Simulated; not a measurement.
C$_{3}$H$_{7}$BSSi: several calculations on one system

**1. Relaxation**

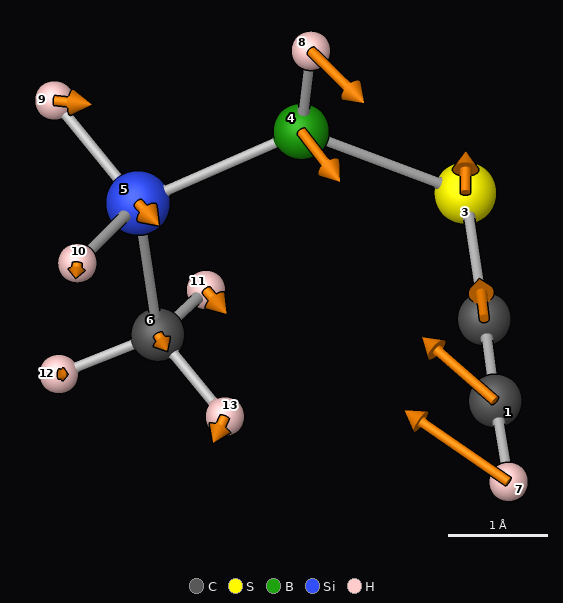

A relaxation of C$_{3}$H$_{7}$BSSi. The starting structure is drawn; orange arrows show the displacements, at their true length. The two geometries are superimposed by the best rigid fit.

Style: ball-and-stick. Shown at a tilt.

The run was meant to prepare an end point of a later path (hydrogen shift) calculation, from a guessed geometry; whether the relaxed structure still is that end point isn't judged here.

All numbers below come from an electronic-structure code, RKS PBE0-D4/def2-SVP. Settings: no spin polarisation; force threshold 0.02 eV/Å; at most 50 steps.

**What did the optimiser do to the structure, and how much energy did it gain?**

Over 19 accepted moves (20 points after the start) the energy falls by 27.3 kcal/mol. The largest force component goes from 4.1 to 0.0085 eV/Å. The line search rejected the trial step at point 16 of the run, counted from 0. The largest move after the best rigid fit is that of an H atom, 1.35 Å. By element the largest moves are H 1.35 Å, C 1.09 Å, B 0.77 Å, S 0.52 Å, Si 0.38 Å. Among the contacts that change: B–C 3.574 → 1.780 Å, B–C 2.686 → 1.784 Å, B–Si 1.888 → 2.027 Å, C–S 1.770 → 1.640 Å. New bonds form, among them: B–C (3.57 → 1.78 Å). Among the angles between lasting bonds that change: C–C–S 177.9° → 141.0°, C–S–B 91.1° → 57.3°, C–C–H 174.5° → 157.9°. The run took 83 s on 2 threads of AMD EPYC 7R43 64-Core Processor (Zen 3) (shared host), peak memory 0.33 GiB.

**2. Relaxation**

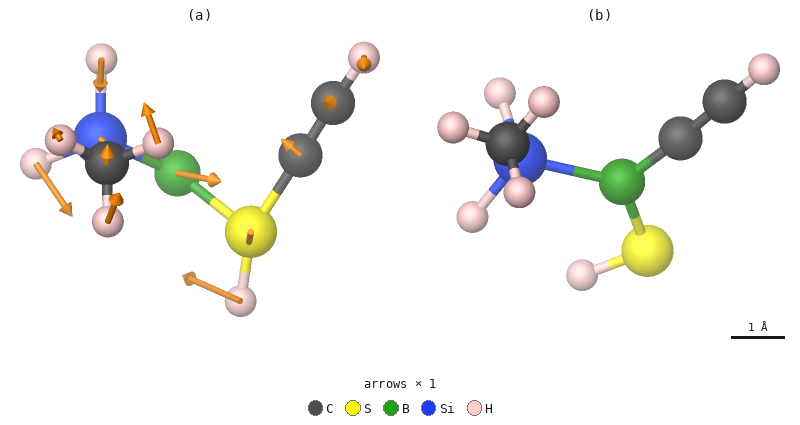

The structure of C3H7BSSi before (left) and after (right) a relaxation, at one scale. The orange arrows give the displacements, at their true length.

Style: ball-and-stick. Shown at a tilt.

The run was meant to prepare an end point of a later path (hydrogen shift) calculation, from a guessed geometry; whether the relaxed structure still is that end point isn't judged here.

Level of theory: RKS PBE0-D4/def2-SVP. Settings: no spin polarisation; force threshold 0.02 eV/Å; at most 50 steps.

Q: Describe what moved and what it gained.

A: The atom that moves furthest after the best rigid fit is an H atom (1.72 Å). Largest moves by element: H 1.72 Å, S 1.35 Å, B 1.12 Å, Si 0.56 Å, C 0.50 Å. Near-neighbour distances that change, for instance: B–C 2.686 → 1.517 Å, C–S 1.770 → 2.825 Å, B–S 1.988 → 1.784 Å, B–Si 1.888 → 2.023 Å. New bonds form, among them: B–C (2.69 → 1.52 Å). Bonds break, among them: C–S (1.77 → 2.83 Å). Among the angles between lasting bonds that change: B–S–H 107.8° → 98.2°, C–C–H 174.5° → 179.1°, S–B–Si 119.8° → 123.5°. Among other motions, torsion angles change about B–Si by about 135°, B–S by about 105°. The energy falls by 8.344 eV in 29 accepted moves (30 points after the start). Largest force component: 3.3 eV/Å at the start, 0.02 eV/Å at the end. The line search rejected the trial step at point 28 of the run, counted from 0.

**3. Path**

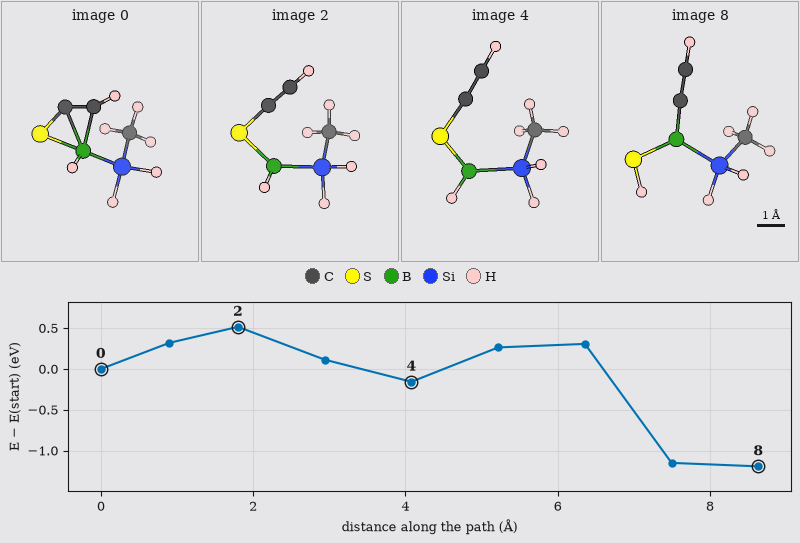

A search for the minimum-energy path of C3H7BSSi by the nudged elastic band. Images are numbered from 0 (start) to 8 (end). Style: ball-and-stick. Shown from a free direction.

Level of theory: RKS PBE0-D4/def2-SVP. Set-up: 7 movable images; climbing image; force threshold 0.05 eV/Å; iteration limit 60; starting path through a guess of the saddle point.

What happens along the path, and what is the barrier?

Forward barrier 0.52 eV, backward barrier 1.71 eV, with image 2 at the top; the reaction energy is −1.19 eV. The profile has 2 maxima (images 2, 6) with a dip at image 4 (−0.16 eV), so the process runs in steps. The path has more than one stage, and so few images may leave a stage unresolved. Breaking: B–H (1.21 → 2.39 Å), C–S (1.64 → 2.83 Å). Forming: H–S (2.65 → 1.35 Å). The band converged in 13 iterations. The largest component of the band force went from 12 to 0.031 eV/Å. The climbing image converged on the top of the path. Its vibrational analysis gives one imaginary mode (240i cm⁻¹), as a transition state must have.
